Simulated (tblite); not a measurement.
**Molecular dynamics, with input and output: C4H9N**

The run: molecular dynamics of C4H9N (2-methylallylamine), SMILES C=C(C)CN. Method and program: GFN2-xTB Langevin dynamics, gas phase (tblite 0.8.0).

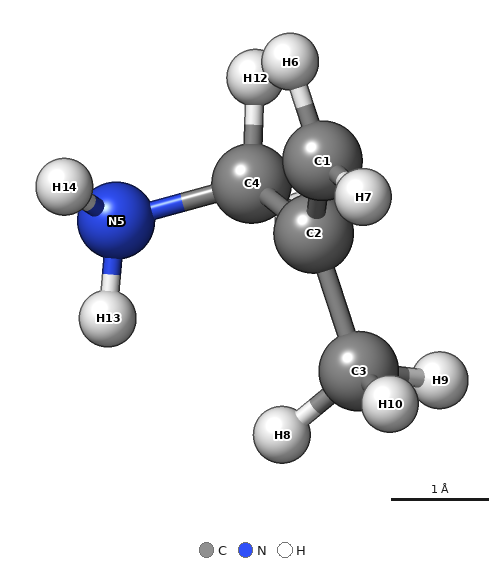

Fig. 1: The structure as given in the input (ball-and-stick view, seen at a tilt; atoms are numbered from 1 in the order of the input).

**Input**
```
{"job": {"dt": 1.5, "steps": 8000, "equilibration": 400, "friction": 0.005, "h_mass": 4.0, "temperature": 100, "xc": "GFN2-xTB", "basis": "xTB", "kind": "md"}, "charge": 0, "multiplicity": 1}
C     -0.815466     1.391566     0.576684
C     -0.373929     0.175528     0.298237
C     -1.262389    -0.905713    -0.238089
C      1.085721    -0.192028     0.449924
N      1.843016    -0.105046    -0.794445
H     -0.164636     2.155550     0.968461
H     -1.845584     1.672489     0.432054
H     -0.849792    -1.326312    -1.155254
H     -1.338917    -1.714815     0.488694
H     -2.260271    -0.528184    -0.446040
H      1.178014    -1.218498     0.816499
H      1.567535     0.476593     1.167658
H      1.442230    -0.723463    -1.492592
H      1.791756     0.840442    -1.160454
```

The first line tells a small driver script what to run in tblite; the rest is the geometry in Å.

Hardware: 1 CPU thread, shared host.

Launched with:
```bash
OMP_NUM_THREADS=1 python <driver script> task.json out
```

**The program's output**
```
t/fs     T/K   E - E0/eV
     0.0    101.1    -0.0000
   525.0     98.9     0.1441
  1050.0     78.5     0.1802
  1575.0     85.1     0.1189
  2100.0     98.3     0.1803
  2625.0    142.6     0.1178
  3150.0    108.4     0.1584
  3675.0     80.3     0.1894
  4200.0     89.4     0.1963
  4725.0     97.1     0.1320
  5250.0     83.8     0.1561
  5775.0    118.1     0.1771
  6300.0    134.6     0.2316
  6825.0     60.7     0.1552
  7350.0     72.1     0.0869
  7875.0    110.7     0.1532
  8400.0     66.6     0.1491
  8925.0    130.4     0.2051
  9450.0     84.6     0.1953
  9975.0     93.5     0.1923
 10500.0    133.5     0.1862
 11025.0     99.4     0.1259
 11550.0     78.5     0.1206
 12075.0     97.6     0.1612
 12600.0     94.7     0.1555
```

**Trajectory as extended XYZ (Å, eV, eV/Å), 7 of the 25 frames kept, from step=0 to step=8400**
```
14
Properties=species:S:1:pos:R:3:forces:R:3 step=0 time_fs=0.0 energy=-436.19744 temperature=101.1
C    -0.8155    1.3916    0.5767    0.0000   0.0000  -0.0010
C    -0.3739    0.1755    0.2982   -0.0030  -0.0010   0.0000
C    -1.2624   -0.9057   -0.2381   -0.0020  -0.0030  -0.0010
C     1.0857   -0.1920    0.4499   -0.0010   0.0000  -0.0010
N     1.8430   -0.1050   -0.7944    0.0000   0.0010   0.0000
H    -0.1646    2.1555    0.9685    0.0000   0.0000  -0.0010
H    -1.8456    1.6725    0.4321    0.0000   0.0020  -0.0010
H    -0.8498   -1.3263   -1.1553    0.0000   0.0010   0.0020
H    -1.3389   -1.7148    0.4887    0.0010   0.0000  -0.0020
H    -2.2603   -0.5282   -0.4460    0.0010   0.0000   0.0030
H     1.1780   -1.2185    0.8165    0.0010   0.0010  -0.0010
H     1.5675    0.4766    1.1677    0.0010  -0.0020   0.0010
H     1.4422   -0.7235   -1.4926    0.0000   0.0000   0.0020
H     1.7918    0.8404   -1.1605    0.0020   0.0000   0.0010
14
Properties=species:S:1:pos:R:3:forces:R:3 step=1400 time_fs=2100.0 energy=-436.01716 temperature=98.3
C    -0.0205    0.3244   -0.2124   -0.4490   2.2320  -0.1220
C     0.3107   -0.9159   -0.0267   -0.8960  -2.2830   0.2080
C    -0.6223   -2.0220   -0.5301   -0.2060   0.2090  -0.4580
C     1.5472   -1.3537    0.7141    0.5770   0.8380  -0.4410
N     2.7183   -1.5437   -0.1501    0.0550   0.4580  -0.2980
H     0.5650    1.1381    0.2016    0.0980  -0.1070  -0.1320
H    -0.9084    0.6761   -0.7474    0.3820  -0.4250   0.1940
H    -0.1208   -2.6055   -1.3166   -0.0300   0.0020   0.3520
H    -0.9635   -2.7309    0.2672    0.3740   0.8100  -0.6220
H    -1.5047   -1.5493   -1.0386    0.6540  -0.4920   0.6890
H     1.4107   -2.2860    1.2012   -0.3710  -0.8870   0.5450
H     1.8202   -0.5998    1.4771   -0.0430  -0.1940  -0.3410
H     2.5735   -2.2762   -0.8379   -0.2050  -0.1960   0.1870
H     2.8685   -0.7053   -0.7118    0.0610   0.0360   0.2390
14
Properties=species:S:1:pos:R:3:forces:R:3 step=2800 time_fs=4200.0 energy=-436.00109 temperature=89.4
C     0.6081   -0.2175    1.3559   -0.0060   0.4250   0.0260
C     0.9748   -1.0101    0.3618    0.7210  -0.2350   0.4200
C    -0.0401   -1.8637   -0.3088   -0.2820  -0.1530  -0.3660
C     2.4108   -1.2293   -0.1100   -0.9220   1.0100  -0.5500
N     2.6138   -0.6972   -1.4674    1.2290   0.8770   0.7020
H     1.2686    0.4873    1.8545   -0.1260  -0.3830  -0.0960
H    -0.4381   -0.1971    1.6494    0.2820   0.1980   0.0170
H    -0.4992   -1.3311   -1.1492    0.2560  -0.1680  -0.1170
H     0.4027   -2.8110   -0.6556   -0.4010   0.3670   0.1330
H    -0.8496   -2.0174    0.3924   -0.1700  -0.4650   0.0430
H     2.5659   -2.2967   -0.2024    0.3010  -0.2530   0.2500
H     3.1105   -0.7581    0.5998   -0.1080  -0.2240  -0.4690
H     2.0240   -1.0885   -2.1633   -0.6530  -0.4320  -0.2640
H     2.5635    0.3259   -1.5288   -0.1210  -0.5660   0.2730
14
Properties=species:S:1:pos:R:3:forces:R:3 step=4200 time_fs=6300.0 energy=-435.96583 temperature=134.6
C     3.6532   -1.8745    1.0517   -0.5310   0.9640  -0.7960
C     3.1575   -1.3759   -0.1049    0.9130  -0.3010   1.3600
C     2.4452   -2.2480   -1.0938   -0.5210   0.4520  -0.5490
C     3.3232    0.1414   -0.3521   -1.3430  -1.0000   0.2880
N     2.2054    0.8889    0.2966    0.7510   0.0950  -0.7890
H     4.2403   -1.2238    1.7229   -0.5170  -0.6300  -0.3600
H     3.3897   -2.8698    1.3814    0.3850   0.1110  -0.0530
H     1.6025   -1.6758   -1.5095    0.2100  -0.1380  -0.0960
H     3.1070   -2.5261   -1.9320   -0.1630   0.2300   0.3520
H     2.0171   -3.1727   -0.6992    0.3310   0.1960   0.2860
H     3.2774    0.3863   -1.4136    0.1130  -0.0370   0.0120
H     4.2833    0.4147    0.0783   -0.1700   0.4400   0.0050
H     1.2784    0.5905    0.0028    0.3670  -0.2020  -0.1880
H     2.2366    0.8202    1.2939    0.1750  -0.1800   0.5260
14
Properties=species:S:1:pos:R:3:forces:R:3 step=5600 time_fs=8400.0 energy=-436.04837 temperature=66.6
C     5.2057   -1.1354    0.7851    0.6100   0.5470   0.2160
C     3.9932   -0.7672    0.4492   -1.0770   0.2650  -0.6070
C     3.1711   -1.6555   -0.4491   -0.9990   0.0080   0.4210
C     3.2747    0.4596    1.0207    0.4220  -0.6950  -0.6050
N     2.2190    0.0681    1.9332    0.2240  -0.0190   1.1800
H     5.8571   -0.4935    1.3656   -0.0980  -0.3070   0.0680
H     5.5933   -2.0485    0.3959    0.4190  -0.2860  -0.0250
H     2.5256   -2.3012    0.1686    0.0400   0.2040  -0.0750
H     2.4987   -1.0805   -1.1020    0.3240  -0.0710   0.1770
H     3.7525   -2.3377   -1.0433    0.4170   0.0180  -0.2330
H     2.8810    1.1104    0.2042    0.0500  -0.5010   0.5760
H     4.0184    1.0121    1.5848    0.0090   0.3430   0.1660
H     1.4790   -0.4560    1.5084   -0.2930  -0.1470  -0.5560
H     2.5763   -0.5388    2.6979   -0.0480   0.6410  -0.7050
14
Properties=species:S:1:pos:R:3:forces:R:3 step=7000 time_fs=10500.0 energy=-436.01122 temperature=133.5
C     2.9967   -0.5383    1.8940   -1.4050   0.2930   0.5060
C     3.2747   -0.0913    0.6900    0.1010   0.2910  -1.0570
C     4.6580   -0.2314    0.1175   -0.6370  -0.6360  -0.7610
C     2.2508    0.6092   -0.2500    0.3870  -1.2860   0.5090
N     1.3253   -0.3149   -0.9141    0.5300   0.1530  -0.5670
H     2.0065   -0.3180    2.2994    0.2240  -0.2430  -0.0140
H     3.6273   -1.0985    2.5573    0.3100   0.0710  -0.1900
H     4.6182   -0.5007   -0.9625    0.0480   0.3140   0.6290
H     5.1201    0.7411    0.2308    0.4740  -0.1100  -0.0330
H     5.1705   -1.0463    0.6263    0.3020   0.3890   0.0690
H     2.7865    1.0751   -1.0587    0.2840   0.4950  -0.1570
H     1.6739    1.3360    0.3098   -0.1820   0.1060   0.0460
H     1.8140   -0.9679   -1.5486   -0.2150   0.4830   0.6080
H     0.7973   -0.8489   -0.2536   -0.2220  -0.3190   0.4140
14
Properties=species:S:1:pos:R:3:forces:R:3 step=8400 time_fs=12600.0 energy=-436.04198 temperature=94.7
C     0.9423    0.4886    1.1434   -0.1760   0.2400  -1.1520
C     1.7553    0.0103    0.2101   -0.1140   0.5370  -0.5040
C     2.8912   -0.8752    0.5077    0.1050  -1.0110  -0.0700
C     1.6726    0.3589   -1.2884    0.2000   0.0290   0.8930
N     1.3147   -0.7444   -2.1761   -0.5110  -0.5800   0.7010
H     0.1532    1.1709    0.8349    0.0960  -0.2180   0.3680
H     1.0301    0.2209    2.1714   -0.0120   0.0080   0.2950
H     2.8302   -1.7624   -0.1271    0.1700  -0.0300  -0.0270
H     3.8514   -0.4223    0.3605    0.4230   0.4500  -0.3680
H     2.8806   -1.2106    1.5172   -0.1450  -0.3040   0.9210
H     2.6729    0.7582   -1.5603   -0.5610  -0.2050  -0.1730
H     0.9203    1.1374   -1.3754   -0.0640   0.1700  -0.3830
H     1.9867   -1.5186   -2.0730   -0.2520   0.4790  -0.1110
H     0.3982   -1.1344   -1.8574    0.8400   0.4350  -0.3910
```

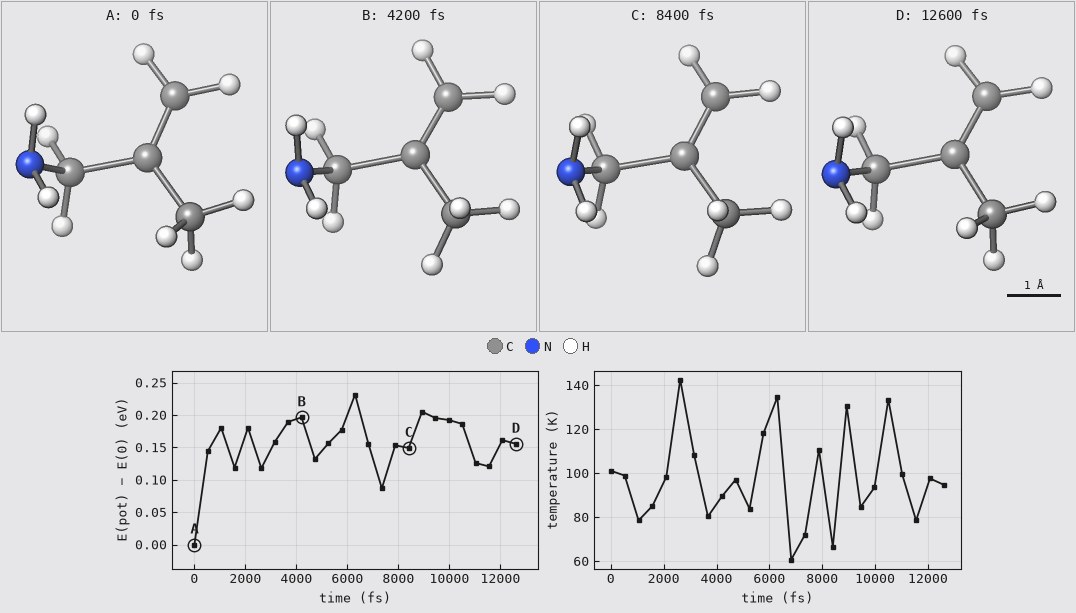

Fig. 2: Frames of the molecular dynamics (ball-and-stick, seen at a tilt) above the curves, on which the letters mark them. The trajectory kept here has 25 frames over 12600 fs. The temperature starts at 101 K, ranges from 61 to 143 K and averages 97 K over the second half. The potential energy ends 0.155 eV above its first value. After an unweighted best fit of the last frame on the first, the root-mean-square displacement is 0.19 Å.

**Results in brief**

| quantity | value |
| --- | --- |
| outcome | finished |
| mean temperature over the second half | 97 K |
| trajectory | 25 frames kept, 12600 fs |
| wall time | 25 s |
| peak memory | 0.31 GiB |

Hardware used: one thread of AMD EPYC 9B14. The machine was shared with other jobs.
